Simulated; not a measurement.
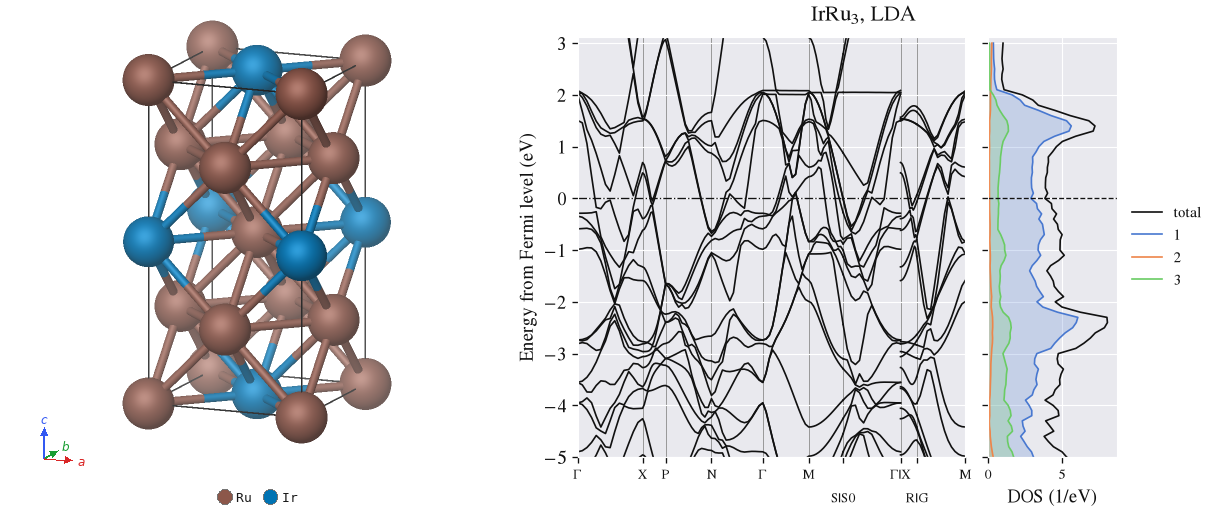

Band structure and density of states, beside the structure. Energies are counted from the Fermi level. The partial curves are projected on Löwdin-orthogonalised atomic shells.

Structure: IrRu3, space group I4/mmm (No. 139), 4 atoms in the cell.

Method: DFT LDA, scalar-relativistic, plane waves, PAW, no spin polarisation, 18×18×18 k mesh, 420 eV cutoff.

> Assign each number in the legend. The candidates: Ir 5d, Ru 4d, Ru 5s.

1 is Ru 4d; 2 is Ru 5s; 3 is Ir 5d.

> Does this material conduct, going by its bands?

A metal: 7 bands cross the Fermi level along this path.

The structure is an invented one, so it need not be a known or stable phase. The cell is at −17 GPa in this functional. Spin-orbit coupling is left out, which matters for Ir.

The LDA single point behind this (4 atoms in its input) took 89 s on one thread of Intel Xeon 6975P-C (Granite Rapids), with a peak memory of 1.4 GiB. The host was shared, so the time is rough. The program was a development build.
